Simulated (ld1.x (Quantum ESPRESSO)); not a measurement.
**Selenium: generating and testing a TM potential**

Aim: build the potential from the settings below, then test how well it stands in for the atom: other configurations, scattering, ghost states and the plane-wave cutoff that it needs.

Method: ld1.x (Quantum ESPRESSO) 7.5, PW91, scalar-relativistic.

### Step 1. The design

The settings as typed:

| Quantity | Value |
| --- | --- |
| element | selenium (Se, Z = 34) |
| type | norm-conserving Troullier–Martins (Kleinman–Bylander form) |
| frozen core | [Ne] 3s2 |
| valence charge | 22 |
| reference configuration | 3p6 3d10 4s2 4p3 (charge +1) |
| partial waves | 4s (bound): rc 1.25 bohr; 3p (bound): rc 0.75 bohr; 3d (bound): rc 1.15 bohr |
| occupied shells without a wave | 4p |
| local potential | the d channel |
| core correction | not asked for |

An earlier all-electron run gives the scale for the radii.

All-electron outer shells of the reference configuration (PW91, scalar-relativistic, ld1.x):

| shell | level (eV) | outermost node (bohr) | outermost maximum (bohr) |
| --- | --- | --- | --- |
| 2p | -1424.74 | – | 0.13 |
| 3s | -224.02 | 0.24 | 0.50 |
| 3p | -163.56 | 0.21 | 0.50 |
| 3d | -63.72 | – | 0.45 |
| 4s | -26.95 | 0.70 | 1.49 |
| 4p | -15.47 | 0.74 | 1.75 |

### Step 2. The generation run

Se.in reads:

```
 &input
   title='Se', zed=34., rel=1, dft='PW91', iswitch=3,
   config='[Ar] 3d10 4s2 4p3',
   nld=3, rlderiv=1.35, eminld=-14.0, emaxld=5.0, deld=0.04
 /
 &inputp
   pseudotype=2, tm=.true., lloc=2,
   nlcc=.false.,
   file_pseudopw='Se.UPF', file_wfcaegen='ae.wfc', file_wfcncgen='nc.wfc', file_beta='beta', file_chi='chi'
 /
3
4S  1  0   2.00   0.00  1.25  1.25  0.0
3P  2  1   6.00   0.00  0.75  0.75  0.0
3D  3  2  10.00   0.00  1.15  1.15  0.0
 &test
   configts(1)='3p6 3d10 4s2 4p3'
 /
```

Started as:

```sh
$ ld1.x < Se.in > Se.out
```

What the program wrote to Se.out (without the banner and most projector matrices):

```text
     Program LD1 v.7.5
     --------------------------- All-electron run ----------------------------

     Se
     scalar relativistic calculation

     atomic number is 34.00
     dft =PW91   lsd =0 sic =0 latt =0  beta=0.20 tr2=1.0E-14
     Exchange-correlation= PW91
                           (   1   4   2   2   0   0   0)
     mesh =1211 r(mesh) =  99.34906 a.u. xmin = -7.00 dx = 0.01250
     1 Ry =  13.60569312 eV, c = 137.03599908

     n l     nl                  e(Ry)          e(Ha)          e(eV)
     1 0     1S 1( 2.00)      -920.0576      -460.0288    -12518.0219
     2 0     2S 1( 2.00)      -118.9276       -59.4638     -1618.0931
     2 1     2P 1( 6.00)      -104.7164       -52.3582     -1424.7391
     3 0     3S 1( 2.00)       -16.4655        -8.2327      -224.0244
     3 1     3P 1( 6.00)       -12.0211        -6.0106      -163.5554
     3 2     3D 1(10.00)        -4.6833        -2.3416       -63.7193
     4 0     4S 1( 2.00)        -1.9806        -0.9903       -26.9475
     4 1     4P 1( 3.00)        -1.1372        -0.5686       -15.4722

     final scf error:  1.0E-14 reached in  34 iterations

     Etot =   -4860.166963 Ry,   -2430.083482 Ha,  -66125.940228 eV

     Ekin =    4959.439493 Ry,    2479.719747 Ha,   67476.611806 eV
     Encl =  -11691.049762 Ry,   -5845.524881 Ha, -159064.835349 eV
     Eh   =    2047.516212 Ry,    1023.758106 Ha,   27857.877246 eV
     Exc  =    -176.072906 Ry,     -88.036453 Ha,   -2395.593931 eV

     normalization and overlap integrals

     s(1S/1S) =  1.000000  <r> =   0.0441  <r2> =    0.0026  r(max) =   0.0287
     s(2S/2S) =  1.000000  <r> =   0.1959  <r2> =    0.0453  r(max) =   0.1651
     s(2P/2P) =  1.000000  <r> =   0.1711  <r2> =    0.0358  r(max) =   0.1318
     s(3S/3S) =  1.000000  <r> =   0.5741  <r2> =    0.3794  r(max) =   0.5021
     s(3P/3P) =  1.000000  <r> =   0.5895  <r2> =    0.4077  r(max) =   0.5021
     s(3D/3D) =  1.000000  <r> =   0.6299  <r2> =    0.4961  r(max) =   0.4544
     s(4S/4S) =  1.000000  <r> =   1.7426  <r2> =    3.4690  r(max) =   1.4898
     s(4P/4P) =  1.000000  <r> =   2.1186  <r2> =    5.2051  r(max) =   1.7527

     ------------------------ End of All-electron run ------------------------

     --------------------- Generating NC pseudopotential ---------------------

      Generating local pot.: lloc=2, matching radius rcloc =   1.1500

      Wfc   4S  rcut= 1.251  Using Troullier-Martins method

      Wfc   3P  rcut= 0.759  Using Troullier-Martins method

     ------------------- End of pseudopotential generation -------------------

     [... the all-electron block is printed once more ...]


     Computing logarithmic derivative in   1.35650

       Warning: n=2, l=1 expected 0 nodes, found 1
       Setting wfc to zero for this iteration
       (This warning will only be printed once per wavefunction)

     Message from routine run_pseudo:
     Warning: convergence not achieved
     Computing logarithmic derivative in   1.35650
     Computing the partial wave expansion
     R is outside the sphere for l=    0 j= 0.00
     R is outside the sphere for l=    1 j= 0.00
       no projector for channel:   2

     ---------------------- Testing the pseudopotential ----------------------

     Se
     scalar relativistic calculation

     atomic number is 34.00   valence charge is 22.00
     dft =PW91   lsd =0 sic =0 latt =0  beta=0.20 tr2=1.0E-14
     mesh =1211 r(mesh) =  99.34906 xmin = -7.00 dx = 0.01250

     n l     nl             e AE (Ry)        e PS (Ry)    De AE-PS (Ry)
     2 1     3P   1( 6.00)      -12.02110      -12.02131        0.00021
     3 2     3D   1(10.00)       -4.68328       -4.68330        0.00001
     1 0     4S   1( 2.00)       -1.98061       -1.98061        0.00000
     3 1     4P   1( 3.00)       -1.13719       -1.03753       -0.09966  !

     eps = 9.9E-11  iter =201

     Etot =   -4860.166963 Ry,   -2430.083482 Ha,  -66125.940228 eV
     Etotps =  -576.391119 Ry,    -288.195560 Ha,   -7842.200686 eV

     Ekin =     384.041140 Ry,     192.020570 Ha,    5225.145893 eV
     Encl =   -1441.150300 Ry,    -720.575150 Ha,  -19607.848720 eV
     Ehrt =     464.824868 Ry,     232.412434 Ha,    6324.264517 eV
     Ecxc =     -47.841242 Ry,     -23.920621 Ha,    -650.913259 eV
     Epseu=      63.734414 Ry,      31.867207 Ha,     867.150884 eV

     ---------------------- End of pseudopotential test ----------------------
```

Wall time 2.9 s (1 thread, shared host). (Generation and the later configuration tests together.)

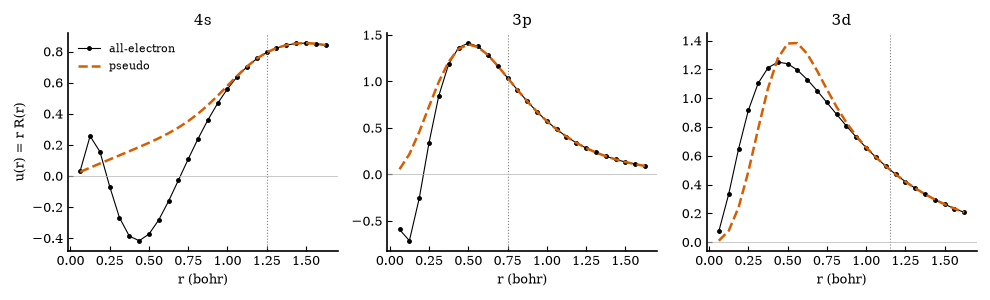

Bound waves of the atom and their pseudo partners (4s, 3p, 3d), with the matching radii dotted. The curves join 26 sampled radii, too few to resolve the innermost nodes.

### Step 3. Testing the new file in other configurations

Se.test.in reads:

```
 &input
   title='Se', zed=34., rel=1, dft='PW91', iswitch=2,
   config='[Ar] 3d10 4s2 4p3'
 /
 &test
   file_pseudo='Se.UPF', nconf=8,
   configts(1)='3p6 3d10 4s2 4p3',
   configts(2)='3p6 3d10 4s2 4p4',
   configts(3)='3p6 3d10 4s2 4p2',
   configts(4)='3p6 3d10 4s2 4p1',
   configts(5)='3p6 3d10 4s1 4p4',
   configts(6)='3p6 3d10 4s2 4p3.5',
   configts(7)='3p6 3d10 4s0 4p6',
   configts(8)='3p6 3d9 4s2 4p4'
 /
```

Started as:

```sh
$ ld1.x < Se.test.in > Se.test.out
```

Se.test.out, the pseudopotential blocks, each with the warnings that came before it:

```text
     Warning: convergence not achieved
     Warning: n=2, l=1 expected 0 nodes, found 1
     ---------------------- Testing the pseudopotential ----------------------

     Se
     scalar relativistic calculation

     atomic number is 34.00   valence charge is 22.00
     dft =PW91   lsd =0 sic =0 latt =0  beta=0.20 tr2=1.0E-14
     mesh =1211 r(mesh) =  99.34906 xmin = -7.00 dx = 0.01250

     n l     nl             e AE (Ry)        e PS (Ry)    De AE-PS (Ry)
     2 1     3P   1( 6.00)      -12.02110      -12.02131        0.00021
     3 2     3D   1(10.00)       -4.68328       -4.68330        0.00001
     1 0     4S   1( 2.00)       -1.98061       -1.98061        0.00000
     3 1     4P   1( 3.00)       -1.13719       -1.03753       -0.09966  !

     eps = 2.3E-10  iter =201

     Etot =   -4860.166963 Ry,   -2430.083482 Ha,  -66125.940228 eV
     Etotps =  -576.391119 Ry,    -288.195560 Ha,   -7842.200686 eV

     Ekin =     384.041140 Ry,     192.020570 Ha,    5225.145893 eV
     Encl =   -1441.150300 Ry,    -720.575150 Ha,  -19607.848720 eV
     Ehrt =     464.824868 Ry,     232.412434 Ha,    6324.264517 eV
     Ecxc =     -47.841242 Ry,     -23.920621 Ha,    -650.913259 eV
     Epseu=      63.734414 Ry,      31.867207 Ha,     867.150884 eV

     ---------------------- End of pseudopotential test ----------------------

     Warning: convergence not achieved
     ---------------------- Testing the pseudopotential ----------------------

     Se
     [...]
     n l     nl             e AE (Ry)        e PS (Ry)    De AE-PS (Ry)
     2 1     3P   1( 6.00)      -11.24822      -11.29888        0.05066  !
     3 2     3D   1(10.00)       -3.91171       -3.96204        0.05033  !
     1 0     4S   1( 2.00)       -1.27597       -1.31058        0.03461  !
     3 1     4P   1( 4.00)       -0.48221       -0.42513       -0.05708  !

     eps = 1.0E-11  iter =201

     Etot =   -4860.968249 Ry,   -2430.484124 Ha,  -66136.842273 eV
     Etotps =  -577.114286 Ry,    -288.557143 Ha,   -7852.039868 eV
     dEtot_ae =      -0.801286 Ry
     dEtot_ps =      -0.723167 Ry,   Delta E=      -0.078119 Ry

     [...]
     ---------------------- End of pseudopotential test ----------------------

     Warning: convergence not achieved
     ---------------------- Testing the pseudopotential ----------------------

     Se
     [...]
     n l     nl             e AE (Ry)        e PS (Ry)    De AE-PS (Ry)
     2 1     3P   1( 6.00)      -12.92189      -12.86936       -0.05253  !
     3 2     3D   1(10.00)       -5.58138       -5.52884       -0.05253  !
     1 0     4S   1( 2.00)       -2.77415       -2.74116       -0.03299  !
     3 1     4P   1( 2.00)       -1.87799       -1.73355       -0.14444  !

     eps = 3.5E-11  iter =201

     Etot =   -4858.665807 Ry,   -2429.332904 Ha,  -66105.515962 eV
     Etotps =  -575.011519 Ry,    -287.505759 Ha,   -7823.430266 eV
     dEtot_ae =       1.501156 Ry
     dEtot_ps =       1.379600 Ry,   Delta E=       0.121555 Ry

     [...]
     ---------------------- End of pseudopotential test ----------------------

     Warning: convergence not achieved
     ---------------------- Testing the pseudopotential ----------------------

     Se
     [...]
     n l     nl             e AE (Ry)        e PS (Ry)    De AE-PS (Ry)
     2 1     3P   1( 6.00)      -13.92875      -13.81957       -0.10918  !
     3 2     3D   1(10.00)       -6.58394       -6.47499       -0.10895  !
     1 0     4S   1( 2.00)       -3.63497       -3.56832       -0.06665  !
     3 1     4P   1( 1.00)       -2.68483       -2.49162       -0.19321  !

     eps = 3.7E-11  iter =201

     Etot =   -4856.389616 Ry,   -2428.194808 Ha,  -66074.546805 eV
     Etotps =  -572.903382 Ry,    -286.451691 Ha,   -7794.747610 eV
     dEtot_ae =       3.777347 Ry
     dEtot_ps =       3.487737 Ry,   Delta E=       0.289610 Ry

     [...]
     ---------------------- End of pseudopotential test ----------------------

     Warning: convergence not achieved
     ---------------------- Testing the pseudopotential ----------------------

     Se
     [...]
     n l     nl             e AE (Ry)        e PS (Ry)    De AE-PS (Ry)
     2 1     3P   1( 6.00)      -12.14155      -12.17206        0.03050  !
     3 2     3D   1(10.00)       -4.80106       -4.83340        0.03235  !
     1 0     4S   1( 1.00)       -2.04348       -2.06429        0.02081  !
     3 1     4P   1( 4.00)       -1.18743       -1.09746       -0.08997  !

     eps = 1.2E-11  iter =201

     Etot =   -4859.317210 Ry,   -2429.658605 Ha,  -66114.378748 eV
     Etotps =  -575.436083 Ry,    -287.718041 Ha,   -7829.206753 eV
     dEtot_ae =       0.849753 Ry
     dEtot_ps =       0.955036 Ry,   Delta E=      -0.105283 Ry

     [...]
     ---------------------- End of pseudopotential test ----------------------

     Warning: convergence not achieved
     ---------------------- Testing the pseudopotential ----------------------

     Se
     [...]
     n l     nl             e AE (Ry)        e PS (Ry)    De AE-PS (Ry)
     2 1     3P   1( 6.00)      -11.61672      -11.64234        0.02562  !
     3 2     3D   1(10.00)       -4.27971       -4.30506        0.02535  !
     1 0     4S   1( 2.00)       -1.61529       -1.63223        0.01694  !
     3 1     4P   1( 3.50)       -0.79729       -0.71910       -0.07819  !

     eps = 2.6E-12  iter =201

     Etot =   -4860.649557 Ry,   -2430.324778 Ha,  -66132.506245 eV
     Etotps =  -576.829345 Ry,    -288.414673 Ha,   -7848.163054 eV
     dEtot_ae =      -0.482593 Ry
     dEtot_ps =      -0.438226 Ry,   Delta E=      -0.044367 Ry

     [...]
     ---------------------- End of pseudopotential test ----------------------

     ---------------------- Testing the pseudopotential ----------------------

     Se
     [...]
     n l     nl             e AE (Ry)        e PS (Ry)    De AE-PS (Ry)
     2 1     3P   1( 6.00)      -11.48166      -11.58409        0.10243  !
     3 2     3D   1(10.00)       -4.13994       -4.24601        0.10607  !
     1 0     4S   1( 0.00)       -1.39367       -1.46197        0.06829  !
     3 1     4P   1( 6.00)       -0.56992       -0.52362       -0.04630  !

     eps = 7.5E-15  iter = 26

     Etot =   -4859.350027 Ry,   -2429.675013 Ha,  -66114.825238 eV
     Etotps =  -575.289436 Ry,    -287.644718 Ha,   -7827.211527 eV
     dEtot_ae =       0.816937 Ry
     dEtot_ps =       1.101683 Ry,   Delta E=      -0.284746 Ry

     [...]
     ---------------------- End of pseudopotential test ----------------------

     Warning: convergence not achieved
     ---------------------- Testing the pseudopotential ----------------------

     Se
     [...]
     n l     nl             e AE (Ry)        e PS (Ry)    De AE-PS (Ry)
     2 1     3P   1( 6.00)      -12.93114      -13.01067        0.07953  !
     3 2     3D   1( 9.00)       -5.56996       -5.60761        0.03765  !
     1 0     4S   1( 2.00)       -2.18249       -2.19766        0.01517  !
     3 1     4P   1( 4.00)       -1.27289       -1.16472       -0.10816  !

     eps = 1.2E-11  iter =201

     Etot =   -4856.249756 Ry,   -2428.124878 Ha,  -66072.643908 eV
     Etotps =  -572.348271 Ry,    -286.174136 Ha,   -7787.194937 eV
     dEtot_ae =       3.917207 Ry
     dEtot_ps =       4.042848 Ry,   Delta E=      -0.125641 Ry

     [...]
     ---------------------- End of pseudopotential test ----------------------
```

Excitation and ionisation energies from 3p6 3d10 4s2 4p3, with the error of the potential. A star marks tests that logged a warning.

```tsv
valence configuration	charge	ΔE all-electron (eV)	error AE − PS (meV)
3p6 3d10 4s2 4p4 *	0	-10.902	-1063
3p6 3d10 4s2 4p2 *	+2	20.424	+1654
3p6 3d10 4s2 4p1 *	+3	51.393	+3940
3p6 3d10 4s1 4p4 *	+1	11.561	-1432
3p6 3d10 4s2 4p3.5 *	+0.5	-6.566	-604
3p6 3d10 4s0 4p6	0	11.115	-3874
3p6 3d9 4s2 4p4 *	+1	53.296	-1709
```

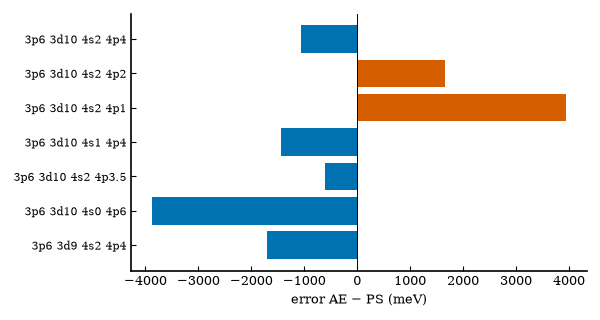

Error of the potential in each test configuration.

### Step 4. Logarithmic derivatives

Taken from the files of the generation run. The phase is arctan(r·u′/u) with u = r·R, unwrapped, with energies in Ry. A pole is an energy at which the radial function vanishes at the test radius. The pseudo phase is shifted by a multiple of π to meet the all-electron one at the reference energy. Levels narrower than the energy grid can be missing from the poles. The last column is the largest difference on the grid between −1 and +1 Ry.

```tsv
channel	radius (bohr)	reference (Ry)	poles AE	poles PS	window around the reference with phases within 0.05 rad (Ry)	largest difference near zero (rad)
s	1.36	-1.98	none	4.62	below 0.1	0.066
p	1.36	-12.02	-11.74	-11.74	below -3.1	0.447
d	1.36	-4.68	-4.15	-4.13	below -0.2	0.082
```

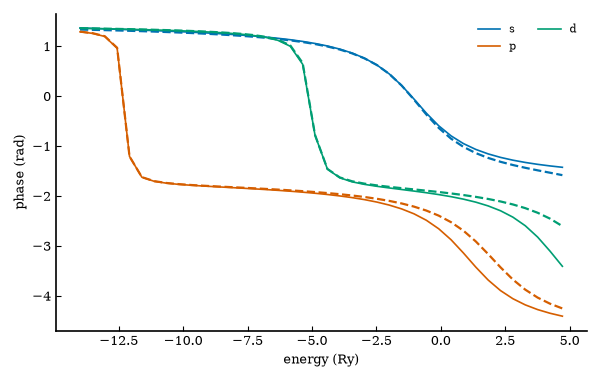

All-electron (solid) and pseudo (dashed) phases against energy.

### Step 5. Plane-wave convergence, by spherical Bessel functions

A separate test, outside the generator: the pseudo-atom's Hamiltonian at the reference potential is diagonalised in spherical Bessel functions j_l(qr) that vanish at 20 bohr, with q² up to the cutoff.

All-electron valence levels (Ry): 4s -1.9806, 3p -12.0211, 4p -1.1372, 3d -4.6833. The lowest levels of each channel (Ry) by cutoff; the last column sums, over occupied levels, occupation times the distance from the level at 400 Ry. A positive value at high cutoff is not a bound level.

| cutoff (Ry) | s #1 | s #2 | p #1 | p #2 | d #1 | f #1 | Σ f·Δε (mRy) |
| --- | --- | --- | --- | --- | --- | --- | --- |
| 8 | -1.8730 | -0.4001 | -2.7304 | -0.3913 | -0.3218 | -0.0464 | 101512.5 |
| 15 | -1.9922 | -0.4384 | -4.7681 | -0.5623 | -0.3806 | -0.0465 | 87993.1 |
| 25 | -7.9847 | -1.9188 | -7.2902 | -0.7502 | -0.4511 | -0.0465 | 71692.4 |
| 40 | -18.2278 | -1.9706 | -9.8621 | -0.9028 | -0.6512 | -0.0465 | 53698.1 |
| 55 | -23.3171 | -1.9780 | -11.1731 | -0.9684 | -1.2131 | -0.0465 | 40002.1 |
| 90 | -27.2396 | -1.9795 | -11.9414 | -1.0180 | -3.3656 | -0.0465 | 13714.9 |
| 120 | -27.9448 | -1.9802 | -12.0149 | -1.0334 | -4.3043 | -0.0465 | 3840.0 |
| 180 | -28.0965 | -1.9805 | -12.0187 | -1.0374 | -4.6732 | -0.0465 | 115.6 |
| 260 | -28.1030 | -1.9806 | -12.0211 | -1.0375 | -4.6824 | -0.0465 | 8.5 |
| 400 | -28.1046 | -1.9806 | -12.0212 | -1.0375 | -4.6832 | -0.0465 | 0.0 |

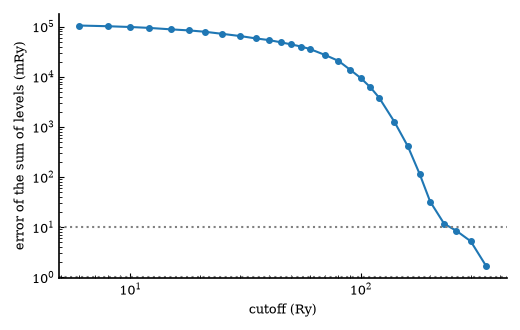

Occupation-weighted error of the valence levels against the cutoff; the dotted lines mark 10 and 1 mRy.

The sum stays within 10 mRy from 260 Ry and within 1 mRy only somewhere over 300 Ry. The sum leaves out empty levels, which can need more. Ghost test: ghost state, bound below the all-electron valence or empty levels of the same l: s at -382.4 eV.

### Step 6. Results

| quantity | value |
| --- | --- |
| cutoffs for 10 and 1 mRy, occupied levels | 260 Ry and over 300 Ry |
| bound ghosts | s at -382.38 eV |
| largest miss of a reference level | 1356 meV (4p) |
| largest test error (AE − PS) | +3940 meV, for 3p6 3d10 4s2 4p1 (one of 7 tests with a warning) |
| largest phase difference near zero energy, channels read | 0.447 rad |

**Reading.** A bound ghost (s) makes it unfit for use: electrons can fall into a state that the atom doesn't have. Already in the reference configuration the 4p level is off by 1356 meV; it has no partial wave or projector of its own. The worst unpolarised test, 3p6 3d10 4s2 4p1, is off by 3940 meV on 51.4 eV; by total energies transferability rates as poor. That test lies far up in energy; among those under 40 eV, nearer to bonding, the largest error is 3874 meV. By its cutoff, 260 Ry for the looser tolerance, it is very hard. The tighter tolerance needs over 300 Ry, and converged work needs a cutoff nearer that. Near zero energy the largest phase difference among the channels read is 0.45 rad, in the p channel.
